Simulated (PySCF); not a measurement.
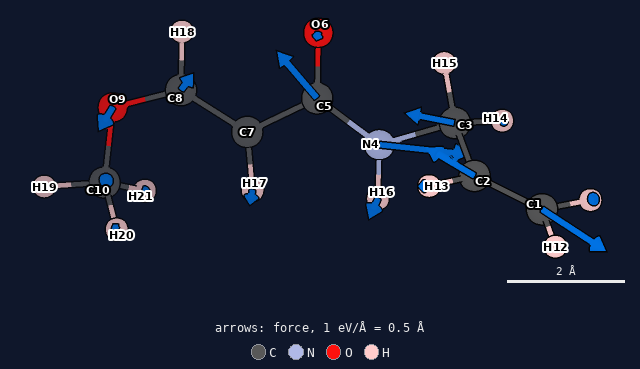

Starting geometry of C$_{7}$H$_{11}$NO$_{2}$ with the computed forces as blue arrows. Style: ball-and-stick. Shown at a tilt.

The start comes from GFN2-xTB. Its atoms were then displaced at random by about 0.01 Å.

Theory: PySCF 2.14.0, density-fitted response routines, PBE0-D3(BJ)/def2-SVP geometry optimisation, gas phase. 

> Is this structure relaxed? If not, where do the atoms go?

It isn't relaxed: the largest force vector, on the N atom, is 3.27 eV/Å. The final displacements have little in common with the starting forces (cosine between the two patterns 0.23). The atom that moves furthest after the best rigid fit is an H atom (0.17 Å). Largest moves by element: H 0.17 Å, C 0.06 Å, N 0.05 Å, O 0.04 Å. Among the contacts that change: C–N 1.490 → 1.441 Å, C–N 1.324 → 1.367 Å, C–C 1.294 → 1.333 Å, C–O 1.423 → 1.405 Å. Among the angles between lasting bonds that change: C–N–H 114.2° → 118.4°, C–N–H 122.5° → 119.1°, C–C–H 116.9° → 119.7°. Over 10 geometry steps the energy falls by 4.83 kcal/mol.

Cost: the PBE0-D3(BJ)/def2-SVP geometry optimisation behind this (21 atoms in its input) took 3.2 min on one thread of Intel Xeon Platinum 8488C, with a peak memory of 0.88 GiB. The host was shared with other jobs, which can slow a run.
